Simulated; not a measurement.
**C₂H₅AlBCl with the probe Na+: a probe moved round a molecule**

Aim: map the energy of C₂H₅AlBCl (SMILES C[B]1[CH2][Al]1[Cl]) with the probe Na+ over two coordinates, and find its wells, ridges and stiffness.

Method: RKS PBE0-D4/def2-SVP; program: unnamed code.

## 1. The system as given

SMILES `C[B]1[CH2][Al]1[Cl]`, 10 atoms, charge 0, spin multiplicity 1.

Atoms are counted from 1 here; the program's logs count them from 0.

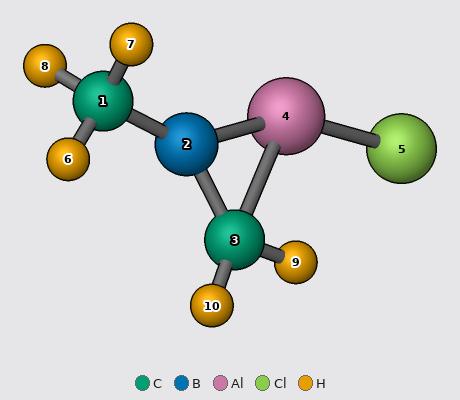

The starting geometry (carbon teal, boron blue, aluminium pink, chlorine green, hydrogen amber); atoms are numbered from 1 in the order of the file.

Geometry (Å):

```xyz
10
charge 0, multiplicity 1
C    -1.20460   -1.24535    0.38472
B    -0.22126   -0.09666   -0.01037
C     1.20297    0.23273    0.19304
Al   -0.01298    1.64916   -0.97074
Cl    1.01658    3.36536   -1.69108
H    -0.67000   -2.05729    0.92476
H    -2.01409   -0.87545    1.04819
H    -1.69884   -1.69481   -0.50107
H     1.80868    1.11256   -0.13766
H     1.87663   -0.44125    0.76311
```

This geometry comes from a loose relaxation at PBE in a small basis, which is not shown.

## 2. Relaxing the molecule

input.yaml reads:

```yaml
crystal:
  periodic: [false, false, false]
  atoms:
    - { symbol: C, position_ang: [-1.204601, -1.245347, 0.384723] }
    - { symbol: B, position_ang: [-0.221255, -0.096662, -0.010374] }
    - { symbol: C, position_ang: [1.202969, 0.232733, 0.193041] }
    - { symbol: Al, position_ang: [-0.012977, 1.64916, -0.970741] }
    - { symbol: Cl, position_ang: [1.01658, 3.365359, -1.691077] }
    - { symbol: H, position_ang: [-0.669996, -2.057295, 0.92476] }
    - { symbol: H, position_ang: [-2.01409, -0.875454, 1.04819] }
    - { symbol: H, position_ang: [-1.698835, -1.694808, -0.501067] }
    - { symbol: H, position_ang: [1.808678, 1.11256, -0.137661] }
    - { symbol: H, position_ang: [1.876628, -0.441247, 0.763106] }
basis:
  gaussian: { orbitals: def2-SVP }
hamiltonian:
  xc: pbe0
  dispersion: d4
output:
  forces: true
relax:
  f_tol: 0.003
  max_steps: 120
```

Run with:

```sh
$ dft run input.yaml --threads 1 --pin off --max-ram 2560MiB --backend cpu --events-out ev --progress --plain --runs-dir out
```

Log:

```text
Warning: RAYON_NUM_THREADS=1 ignored (pool sized by the plan → 1); use --threads N
The last accepted step is kept in <dir> (removed where the run ends without a failure and the disk answers)
Engine: dft, x86_64-unknown-linux-gnu
Functional definition: PBE0
  parameter a = 0.25
  parameter kappa = 0.804
  parameter beta = 0.06672455060314922
  exchange = (1 - a)*pbe_x(kappa = kappa, mu = beta*pi^2/3) + a*exact_x
  correlation = pbe_c(beta = beta)
1113 factors; integrals over basis functions are off by at most 2.6e-4 eV
mean field evaluation 1: about -21922.6895 eV, gradient 6.0e1 eV
mean field evaluation 2: about -21889.1543 eV, gradient 1.1e2 eV
mean field evaluation 4: about -21932.9894 eV, gradient 8.2e0 eV
mean field evaluation 8: about -21933.1964 eV, gradient 3.7e-1 eV
mean field evaluation 16: about -21933.1969 eV, gradient 5.4e-5 eV
mean field -21933.19685725 eV, -806.0301176493 hartree, gradient 5.4e-5 eV, S^2 0.000000; 0 other end points of the search recorded, 0 dependent functions left out
the calculation of the forces begins
reference -21933.19688659 eV, -806.0301187272 hartree; 26, 26 occupied and 77, 77 virtual orbitals, 1113 factors
relax step   1: F+E_penalty+E_count = -21933.37087121 eV  Δ(F+E_penalty+E_count) = +0.000e0 eV  max|allowed force component| = 2.605e-1 eV/Å  Δτ_max = 0.0000 Å  (27 SCF iters, accepted)
these checks for a lower state are left out or cut short: starts, cluster_reference, orbital_swaps, neighbouring_geometries, increment
1113 factors; integrals over basis functions are off by at most 2.5e-4 eV
mean field -21933.20889013 eV, -806.0305598494 hartree, gradient 2.4e-5 eV, S^2 0.000000; 0 other end points of the search recorded, 0 dependent functions left out
the calculation of the forces begins
reference -21933.20891942 eV, -806.0305609256 hartree; 26, 26 occupied and 77, 77 virtual orbitals, 1113 factors
relax step   2: F+E_penalty+E_count = -21933.38323135 eV  Δ(F+E_penalty+E_count) = -1.236e-2 eV  max|allowed force component| = 1.204e-1 eV/Å  Δτ_max = 0.0148 Å  (31 SCF iters, accepted)
these checks for a lower state are left out or cut short: starts, cluster_reference, orbital_swaps, neighbouring_geometries, increment
1113 factors; integrals over basis functions are off by at most 2.5e-4 eV
mean field -21933.21203561 eV, -806.0306754436 hartree, gradient 2.4e-5 eV, S^2 0.000000; 0 other end points of the search recorded, 0 dependent functions left out
the calculation of the forces begins
reference -21933.21206486 eV, -806.0306765186 hartree; 26, 26 occupied and 77, 77 virtual orbitals, 1113 factors
relax step   3: F+E_penalty+E_count = -21933.38649279 eV  Δ(F+E_penalty+E_count) = -3.261e-3 eV  max|allowed force component| = 9.657e-2 eV/Å  Δτ_max = 0.0164 Å  (30 SCF iters, accepted)
these checks for a lower state are left out or cut short: starts, cluster_reference, orbital_swaps, neighbouring_geometries, increment
1113 factors; integrals over basis functions are off by at most 2.5e-4 eV
mean field evaluation 32: about -21933.1861 eV, gradient 9.9e-1 eV
mean field -21933.21278554 eV, -806.0307030029 hartree, gradient 2.4e-5 eV, S^2 0.000000; 0 other end points of the search recorded, 0 dependent functions left out
the calculation of the forces begins
reference -21933.21281476 eV, -806.0307040767 hartree; 26, 26 occupied and 77, 77 virtual orbitals, 1113 factors
relax step   4: F+E_penalty+E_count = -21933.38720044 eV  Δ(F+E_penalty+E_count) = -7.076e-4 eV  max|allowed force component| = 6.464e-2 eV/Å  Δτ_max = 0.0154 Å  (31 SCF iters, accepted)
these checks for a lower state are left out or cut short: starts, cluster_reference, orbital_swaps, neighbouring_geometries, increment
1113 factors; integrals over basis functions are off by at most 2.6e-4 eV
mean field -21933.21314032 eV, -806.0307160411 hartree, gradient 2.3e-5 eV, S^2 0.000000; 0 other end points of the search recorded, 0 dependent functions left out
the calculation of the forces begins
reference -21933.21316951 eV, -806.0307171137 hartree; 26, 26 occupied and 77, 77 virtual orbitals, 1113 factors
relax step   5: F+E_penalty+E_count = -21933.38752039 eV  Δ(F+E_penalty+E_count) = -3.199e-4 eV  max|allowed force component| = 5.282e-2 eV/Å  Δτ_max = 0.0271 Å  (30 SCF iters, accepted)
these checks for a lower state are left out or cut short: starts, cluster_reference, orbital_swaps, neighbouring_geometries, increment
1113 factors; integrals over basis functions are off by at most 2.5e-4 eV
mean field -21933.21399687 eV, -806.0307475186 hartree, gradient 2.4e-5 eV, S^2 0.000000; 0 other end points of the search recorded, 0 dependent functions left out
the calculation of the forces begins
reference -21933.21402607 eV, -806.0307485917 hartree; 26, 26 occupied and 77, 77 virtual orbitals, 1113 factors
relax step   6: F+E_penalty+E_count = -21933.38829719 eV  Δ(F+E_penalty+E_count) = -7.768e-4 eV  max|allowed force component| = 1.184e-2 eV/Å  Δτ_max = 0.0150 Å  (31 SCF iters, accepted)
these checks for a lower state are left out or cut short: starts, cluster_reference, orbital_swaps, neighbouring_geometries, increment
1113 factors; integrals over basis functions are off by at most 2.5e-4 eV
mean field -21933.21406345 eV, -806.0307499653 hartree, gradient 7.4e-6 eV, S^2 0.000000; 0 other end points of the search recorded, 0 dependent functions left out
the calculation of the forces begins
reference -21933.21409265 eV, -806.0307510385 hartree; 26, 26 occupied and 77, 77 virtual orbitals, 1113 factors
relax step   7: F+E_penalty+E_count = -21933.38834735 eV  Δ(F+E_penalty+E_count) = -5.016e-5 eV  max|allowed force component| = 4.275e-3 eV/Å  Δτ_max = 0.0034 Å  (24 SCF iters, accepted)
these checks for a lower state are left out or cut short: starts, cluster_reference, orbital_swaps, neighbouring_geometries, increment
1113 factors; integrals over basis functions are off by at most 2.5e-4 eV
mean field evaluation 64: about -21933.2141 eV, gradient 2.6e-5 eV
mean field -21933.21410017 eV, -806.0307513147 hartree, gradient 2.6e-5 eV, S^2 0.000000; 0 other end points of the search recorded, 0 dependent functions left out
the calculation of the forces begins
reference -21933.21412937 eV, -806.0307523879 hartree; 26, 26 occupied and 77, 77 virtual orbitals, 1113 factors
relax step   8: F+E_penalty+E_count = -21933.38837044 eV  Δ(F+E_penalty+E_count) = -2.309e-5 eV  max|allowed force component| = 4.350e-3 eV/Å  Δτ_max = 0.0041 Å  (23 SCF iters, accepted)
these checks for a lower state are left out or cut short: starts, cluster_reference, orbital_swaps, neighbouring_geometries, increment
1113 factors; integrals over basis functions are off by at most 2.5e-4 eV
mean field -21933.21406092 eV, -806.0307498722 hartree, gradient 2.6e-5 eV, S^2 0.000000; 0 other end points of the search recorded, 0 dependent functions left out
the calculation of the forces begins
reference -21933.21409012 eV, -806.0307509453 hartree; 26, 26 occupied and 77, 77 virtual orbitals, 1113 factors
relax step   9: F+E_penalty+E_count = -21933.38833199 eV  Δ(F+E_penalty+E_count) = +3.845e-5 eV  max|allowed force component| = 1.866e-2 eV/Å  Δτ_max = 0.0055 Å  (23 SCF iters, rejected (line search))
these checks for a lower state are left out or cut short: starts, cluster_reference, orbital_swaps, neighbouring_geometries, increment
1113 factors; integrals over basis functions are off by at most 2.5e-4 eV
mean field -21933.21411629 eV, -806.0307519072 hartree, gradient 6.0e-5 eV, S^2 0.000000; 0 other end points of the search recorded, 0 dependent functions left out
the calculation of the forces begins
reference -21933.21414549 eV, -806.0307529803 hartree; 26, 26 occupied and 77, 77 virtual orbitals, 1113 factors
relax step  10: F+E_penalty+E_count = -21933.38838334 eV  Δ(F+E_penalty+E_count) = -1.290e-5 eV  max|allowed force component| = 2.473e-3 eV/Å  Δτ_max = 0.0027 Å  (20 SCF iters, accepted)
these checks for a lower state are left out or cut short: starts, cluster_reference, orbital_swaps, neighbouring_geometries, increment
1113 factors; integrals over basis functions are off by at most 2.5e-4 eV
mean field -21933.21415432 eV, -806.0307533047 hartree, gradient 9.6e-6 eV, S^2 0.000000; 0 other end points of the search recorded, 0 dependent functions left out
the calculation of the forces begins
reference -21933.21418353 eV, -806.0307543780 hartree; 26, 26 occupied and 77, 77 virtual orbitals, 1113 factors
relax step  11: F+E_penalty+E_count = -21933.38841417 eV  Δ(F+E_penalty+E_count) = -3.083e-5 eV  max|allowed force component| = 3.763e-3 eV/Å  Δτ_max = 0.0150 Å  (24 SCF iters, accepted)
these checks for a lower state are left out or cut short: starts, cluster_reference, orbital_swaps, neighbouring_geometries, increment
1113 factors; integrals over basis functions are off by at most 2.5e-4 eV
mean field -21933.21415783 eV, -806.0307534336 hartree, gradient 6.5e-5 eV, S^2 0.000000; 0 other end points of the search recorded, 0 dependent functions left out
the calculation of the forces begins
reference -21933.21418703 eV, -806.0307545068 hartree; 26, 26 occupied and 77, 77 virtual orbitals, 1113 factors
relax step  12: F+E_penalty+E_count = -21933.38841726 eV  Δ(F+E_penalty+E_count) = -3.096e-6 eV  max|allowed force component| = 2.068e-3 eV/Å  Δτ_max = 0.0028 Å  (20 SCF iters, accepted)
these checks for a lower state are left out or cut short: starts, cluster_reference, orbital_swaps, neighbouring_geometries, increment
1113 factors; integrals over basis functions are off by at most 2.5e-4 eV
mean field -21933.21415102 eV, -806.0307531835 hartree, gradient 7.6e-6 eV, S^2 0.000000; 0 other end points of the search recorded, 0 dependent functions left out
the calculation of the forces begins
reference -21933.21418023 eV, -806.0307542568 hartree; 26, 26 occupied and 77, 77 virtual orbitals, 1113 factors
relax step  13: F+E_penalty+E_count = -21933.38841701 eV  Δ(F+E_penalty+E_count) = +2.542e-7 eV  max|allowed force component| = 4.665e-3 eV/Å  Δτ_max = 0.0035 Å  (23 SCF iters, rejected (line search))
these checks for a lower state are left out or cut short: starts, cluster_reference, orbital_swaps, neighbouring_geometries, increment
1113 factors; integrals over basis functions are off by at most 2.5e-4 eV
mean field -21933.21415117 eV, -806.0307531891 hartree, gradient 4.7e-5 eV, S^2 0.000000; 0 other end points of the search recorded, 0 dependent functions left out
the calculation of the forces begins
reference -21933.21418038 eV, -806.0307542624 hartree; 26, 26 occupied and 77, 77 virtual orbitals, 1113 factors
relax step  14: F+E_penalty+E_count = -21933.38841939 eV  Δ(F+E_penalty+E_count) = -2.131e-6 eV  max|allowed force component| = 1.038e-3 eV/Å  Δτ_max = 0.0017 Å  (21 SCF iters, accepted)
1113 factors; integrals over basis functions are off by at most 2.5e-4 eV
mean field evaluation 96: about -21933.2142 eV, gradient 4.7e-5 eV
mean field -21933.21415117 eV, -806.0307531891 hartree, gradient 4.7e-5 eV, S^2 0.000000; 1 other end points of the search recorded, 0 dependent functions left out
the calculation of the forces begins
reference -21933.21418038 eV, -806.0307542624 hartree; 26, 26 occupied and 77, 77 virtual orbitals, 1113 factors
Total energy: -21933.38844860 eV, -806.0371585014 hartree
Atom 0 at    -1.202161    -1.241917     0.392286 Å, force     0.000080     0.000374     0.000507 eV/Å
Atom 1 at    -0.240173    -0.084993    -0.016926 Å, force     0.001038    -0.000366     0.000061 eV/Å
Atom 2 at     1.186207     0.224058     0.173798 Å, force    -0.000613    -0.000729    -0.000169 eV/Å
Atom 3 at     0.027190     1.647595    -0.935585 Å, force    -0.000183     0.000613    -0.000196 eV/Å
Atom 4 at     1.009055     3.365603    -1.661867 Å, force    -0.000069     0.000170    -0.000085 eV/Å
Atom 5 at    -0.670534    -2.016865     0.969554 Å, force     0.000232    -0.000121     0.000070 eV/Å
Atom 6 at    -2.036553    -0.871859     1.008877 Å, force    -0.000419     0.000014     0.000218 eV/Å
Atom 7 at    -1.650139    -1.723979    -0.491026 Å, force    -0.000254    -0.000207    -0.000615 eV/Å
Atom 8 at     1.794058     1.094279    -0.162968 Å, force     0.000274     0.000189    -0.000109 eV/Å
Atom 9 at     1.866151    -0.442924     0.726757 Å, force    -0.000087     0.000064     0.000317 eV/Å
Dipole moment:    -0.043565    -0.021484     0.000555 e Å
```

Wall time 33 s (1 thread of AMD EPYC 9R45 (Zen 5), shared host); peak memory 0.24 GiB.

Along the way:

| step | energy from step 1 (eV) | largest force component (eV/Å) |
| --- | --- | --- |
| 1 | 0.0000 | 0.2605 |
| 2 | -0.0124 | 0.1204 |
| 3 | -0.0156 | 0.0966 |
| 4 | -0.0163 | 0.0646 |
| 5 | -0.0166 | 0.0528 |
| 6 | -0.0174 | 0.0118 |
| 7 | -0.0175 | 0.0043 |
| 8 | -0.0175 | 0.0043 |
| 9 | -0.0175 | 0.0187 |
| 10 | -0.0175 | 0.0025 |
| 11 | -0.0175 | 0.0038 |
| 12 | -0.0175 | 0.0021 |
| 13 | -0.0175 | 0.0047 |
| 14 | -0.0175 | 0.0010 |

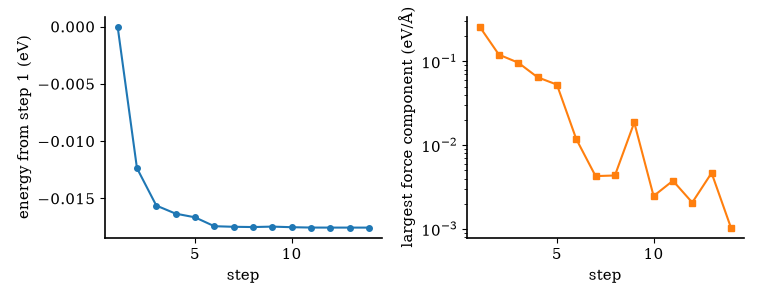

Energy and force, step by step.

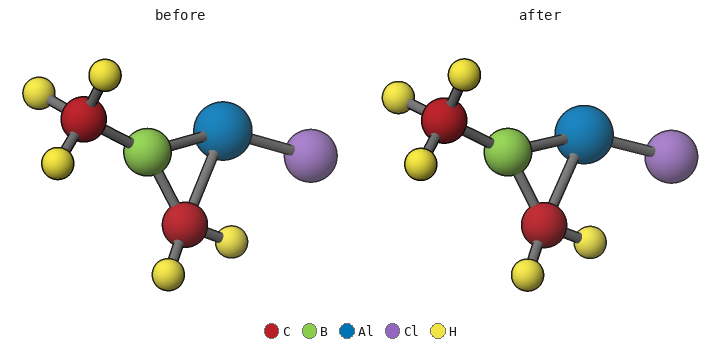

Before and after, at one scale.

Close pairs (by a distance rule), those that changed most:

```
   bond  before (Å)  after (Å)  change (Å)
 C3–Al4       2.200      2.145      -0.055
 B2–Al4       2.003      1.979      -0.024
Al4–Cl5       2.127      2.108      -0.019
  C1–H6       1.112      1.103      -0.009
 C3–H10       1.110      1.101      -0.009
  C1–H7       1.110      1.102      -0.009
  C1–H8       1.109      1.102      -0.008
  C3–H9       1.118      1.114      -0.005
```

## 3. Plan of the scan

The probe is moved over the molecule's main plane (x and y are the axes of that plane, centred on the molecule).

- x of the probe's Na atom: 21 values from −6.80 to 6.80 Å
- y of the probe's Na atom: 17 values from −5.44 to 5.44 Å

Nothing else is relaxed (molecule and probe rigid). Energies count from molecule and probe far apart, each relaxed in its own basis (no counterpoise correction). Points are written as (first, second).

The probe Na+ moves over a plane: the molecule's main plane. The molecule is turned into the frame of its main axes, as the inputs below show.

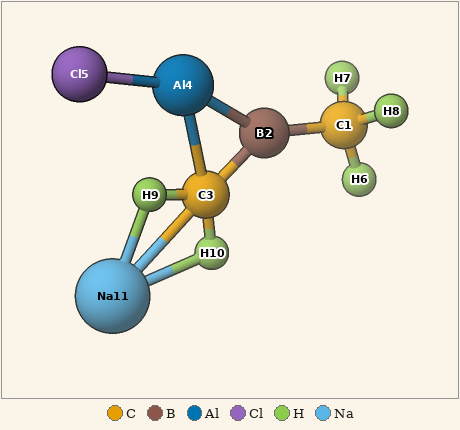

The geometry at (−0.68 Å, −3.40 Å).

Below, 3 of the grid's runs; all are launched alike.

## 4. Grid point (−0.68 Å, −3.40 Å)

input.yaml reads:

```yaml
crystal:
  periodic: [false, false, false]
  atoms:
    - { symbol: C, position_ang: [2.506425, 0.54967, 0.000631] }
    - { symbol: B, position_ang: [1.029881, 0.048507, -0.000827] }
    - { symbol: C, position_ang: [0.355305, -1.259696, 0.000169] }
    - { symbol: Al, position_ang: [-0.902193, 0.477891, -0.000337] }
    - { symbol: Cl, position_ang: [-2.989417, 0.183628, 0.000365] }
    - { symbol: H, position_ang: [3.21431, -0.296088, 0.001787] }
    - { symbol: H, position_ang: [2.721027, 1.170788, -0.883392] }
    - { symbol: H, position_ang: [2.719184, 1.171742, 0.884411] }
    - { symbol: H, position_ang: [-0.72731, -1.520692, -0.001688] }
    - { symbol: H, position_ang: [0.910919, -2.210612, 0.002225] }
    - { symbol: Na, position_ang: [-0.68, -3.4, 0.0] }
total_charge: 1
basis:
  gaussian: { orbitals: def2-SVP }
hamiltonian:
  xc: pbe0
  dispersion: d4
output:
  forces: true
```

Run with:

```sh
$ dft run input.yaml --threads 1 --pin off --max-ram 2560MiB --backend cpu --events-out ev --progress --plain --runs-dir out
```

Log:

```text
Warning: RAYON_NUM_THREADS=1 ignored (pool sized by the plan → 1); use --threads N
[... 7 set-up lines as earlier in the session ...]
1151 factors; integrals over basis functions are off by at most 1.5e-3 eV
mean field evaluation 1: about -26322.7262 eV, gradient 7.7e1 eV
mean field evaluation 2: about -26276.6423 eV, gradient 1.3e2 eV
mean field evaluation 4: about -26338.9170 eV, gradient 1.1e1 eV
mean field evaluation 8: about -26339.4453 eV, gradient 1.0e0 eV
mean field evaluation 16: about -26339.4489 eV, gradient 4.3e-4 eV
mean field -26339.44893305 eV, -967.9568947698 hartree, gradient 1.3e-5 eV, S^2 0.000000; 0 other end points of the search recorded, 0 dependent functions left out
the calculation of the forces begins
reference -26339.44898054 eV, -967.9568965152 hartree; 31, 31 occupied and 87, 87 virtual orbitals, 1151 factors
Total energy: -26339.65702738 eV, -967.9645420955 hartree
Atom 0 at     2.506425     0.549670     0.000631 Å, force    -0.194950    -0.249466    -0.000598 eV/Å
Atom 1 at     1.029881     0.048507    -0.000827 Å, force     0.309990     0.334892    -0.000234 eV/Å
Atom 2 at     0.355305    -1.259696     0.000169 Å, force    -0.025637    -0.876885     0.000985 eV/Å
Atom 3 at    -0.902193     0.477891    -0.000337 Å, force    -0.656418     0.900135     0.000053 eV/Å
Atom 4 at    -2.989417     0.183628     0.000365 Å, force     0.377257    -0.149521    -0.000174 eV/Å
Atom 5 at     3.214310    -0.296088     0.001787 Å, force     0.007404     0.035657     0.000040 eV/Å
Atom 6 at     2.721027     1.170788    -0.883392 Å, force    -0.042371     0.012531     0.006528 eV/Å
Atom 7 at     2.719184     1.171742     0.884411 Å, force    -0.042441     0.012614    -0.006384 eV/Å
Atom 8 at    -0.727310    -1.520692    -0.001688 Å, force    -0.047547     1.002311    -0.001444 eV/Å
Atom 9 at     0.910919    -2.210612     0.002225 Å, force     0.724857     0.167520     0.001098 eV/Å
Atom 10 at    -0.680000    -3.400000     0.000000 Å, force    -0.410142    -1.189789     0.000129 eV/Å
Dipole moment:     0.031973    -1.954766     0.000164 e Å
```

Run time: 2.6 s. Hardware: 1 thread of AMD EPYC 9R45 (Zen 5), shared host; peak memory 0.28 GiB.

That is −0.11 eV from the zero.

## 5. Point (1.36 Å, 2.72 Å)

Edit input.yaml of step 4 so:

```diff
@@ -13,3 +13,3 @@
     - { symbol: H, position_ang: [0.910919, -2.210612, 0.002225] }
-    - { symbol: Na, position_ang: [-0.68, -3.4, 0.0] }
+    - { symbol: Na, position_ang: [1.36, 2.72, 0.0] }
 total_charge: 1
```

Run with:

```sh
$ dft run input.yaml --threads 1 --pin off --max-ram 2560MiB --backend cpu --events-out ev --progress --plain --runs-dir out
```

Log:

```text
Warning: RAYON_NUM_THREADS=1 ignored (pool sized by the plan → 1); use --threads N
[... 7 set-up lines as earlier in the session ...]
1150 factors; integrals over basis functions are off by at most 1.5e-3 eV
mean field evaluation 1: about -26322.9838 eV, gradient 7.6e1 eV
mean field evaluation 2: about -26273.7196 eV, gradient 1.3e2 eV
mean field evaluation 4: about -26339.4363 eV, gradient 1.2e1 eV
mean field evaluation 8: about -26340.0114 eV, gradient 1.4e0 eV
mean field evaluation 16: about -26340.0182 eV, gradient 1.9e-4 eV
mean field -26340.01819545 eV, -967.9778147772 hartree, gradient 5.1e-5 eV, S^2 0.000000; 0 other end points of the search recorded, 0 dependent functions left out
the calculation of the forces begins
reference -26340.01823705 eV, -967.9778163060 hartree; 31, 31 occupied and 87, 87 virtual orbitals, 1150 factors
Total energy: -26340.22670057 eV, -967.9854771989 hartree
Atom 0 at     2.506425     0.549670     0.000631 Å, force     0.069927     0.086033    -0.000828 eV/Å
Atom 1 at     1.029881     0.048507    -0.000827 Å, force    -0.276216    -0.378268     0.001302 eV/Å
Atom 2 at     0.355305    -1.259696     0.000169 Å, force    -0.086266     0.695668    -0.001164 eV/Å
Atom 3 at    -0.902193     0.477891    -0.000337 Å, force    -0.899576    -0.748553     0.000666 eV/Å
Atom 4 at    -2.989417     0.183628     0.000365 Å, force     0.637172     0.200923    -0.000442 eV/Å
Atom 5 at     3.214310    -0.296088     0.001787 Å, force     0.018859     0.167328     0.000104 eV/Å
Atom 6 at     2.721027     1.170788    -0.883392 Å, force     0.331568    -0.231662    -0.314823 eV/Å
Atom 7 at     2.719184     1.171742     0.884411 Å, force     0.331865    -0.232074     0.316450 eV/Å
Atom 8 at    -0.727310    -1.520692    -0.001688 Å, force     0.004075    -0.057358     0.000364 eV/Å
Atom 9 at     0.910919    -2.210612     0.002225 Å, force     0.026961     0.105995    -0.000475 eV/Å
Atom 10 at     1.360000     2.720000     0.000000 Å, force    -0.158369     0.391967    -0.001155 eV/Å
Dipole moment:     1.342684     1.492467     0.000280 e Å
```

It took 2.8 s on 1 thread of AMD EPYC 9R45 (Zen 5), shared host; peak memory 0.28 GiB.

On the map this point reads −0.68 eV.

(Continued in part 2 of 2.)
